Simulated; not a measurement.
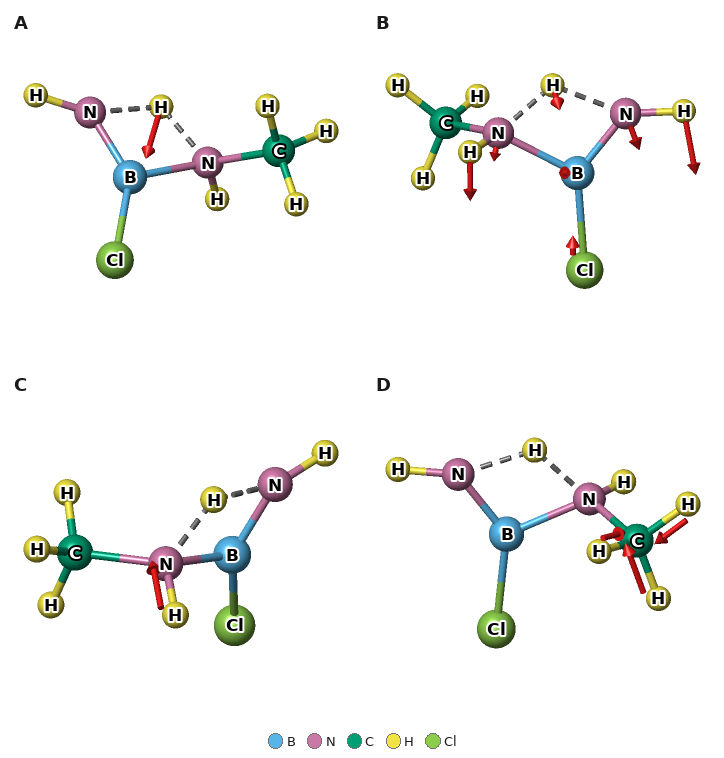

4 normal modes of one molecule or complex, as arrows. Broken sticks mark bonds that form or break. Harmonic vibrations computed with RKS PBE0-D4/def2-TZVP at a stationary point of the same level. It is a saddle point of order 1.

Question: Match the panels to the wavenumbers 473 cm⁻¹, 1986 cm⁻¹, 3050 cm⁻¹, 3542 cm⁻¹.

Answer: A: 1986 cm⁻¹
B: 473 cm⁻¹
C: 3542 cm⁻¹
D: 3050 cm⁻¹

Time and hardware: a run of the PBE0-D4/def2-TZVP vibrational analysis behind this (11 atoms in its input) took 2.3 min of wall time on 4 threads of Arm Neoverse V2. The host was shared with other jobs. The program was a development build.
